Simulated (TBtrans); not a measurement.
# Eigenchannels: BN in line between two Pt chains

The transmission of BN in line between two Pt chains is taken apart here into eigenchannels, independent ways through the junction (PBE in SIESTA and TBtrans, DZP basis). They are numbered by size at each energy, so that one number can stand for different waves at different energies. The atoms stand where they were built, without relaxation. Spin–orbit coupling is left out. Both spins are treated alike.

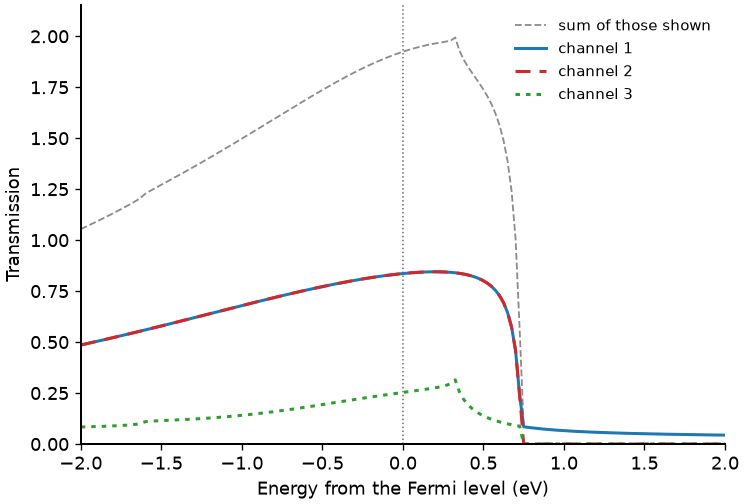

At the Fermi level channel 1, channel 2 and channel 3 pass 0.84, 0.84 and 0.25 of an electron wave for each spin. In this window channel 2 passes more than a tenth only up to 0.72 eV. The leads are straight, evenly spaced chains, which a free chain of such atoms needn't be.

Unless a measurement is named, the values are calculated.

Run time: 4.2 s on 2 MPI ranks of Arm Neoverse V2, shared host (TBtrans, transmission, PBE, BPt12N, 14 atoms, k-mesh 1×1×2, basis DZP, transverse mesh 1×1). The earlier runs whose files it reads are not counted.
